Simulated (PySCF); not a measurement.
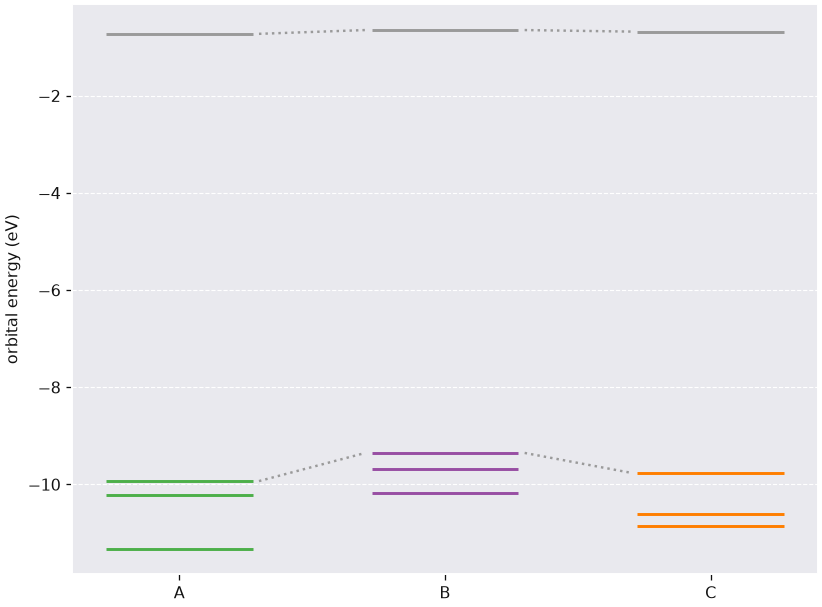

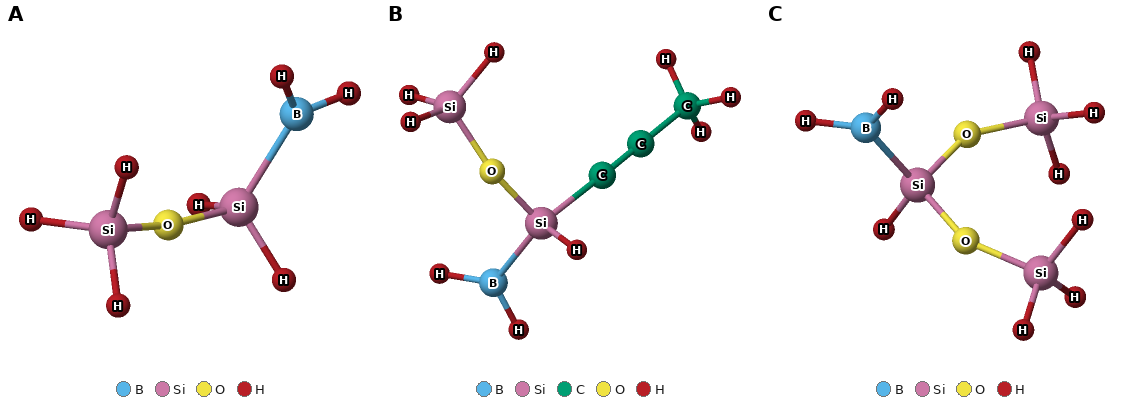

Related molecules: A is BSi₂H₇O, SMILES B[SiH2]O[SiH3]; B is C₃H₉BOSi₂, SMILES B[Si@@H](C#CC)O[SiH3]; C is BSi₃H₉O₂, SMILES B[SiH](O[SiH3])O[SiH3]. Frontier orbital energies, ωB97X-D/def2-SVPD, PySCF, at a GFN2-xTB geometry (no frequency check); drawn are at most three filled levels and, in grey, the LUMO with any level within 0.03 eV of it; dotted lines join the HOMOs and the LUMOs.

**What does the change do to the frontier levels?**

From A to B the HOMO rises by 0.58 eV and the LUMO rises by 0.08 eV, so the separation goes from 9.20 to 8.70 eV. From A to C the HOMO rises by 0.17 eV and the LUMO hardly moves, so the separation goes from 9.20 to 9.08 eV.

Limits of at least one run: one conformer of a flexible molecule; the tight-binding geometry is rougher than a DFT one and adds to the error.

Run times: 3 timed runs behind this (TDDFT wB97X-D/def2-SVPD; inputs of 11 to 16 atoms) took 32 to 90 s of wall time each, on one thread of Arm Neoverse N1. The hosts were shared with other jobs.
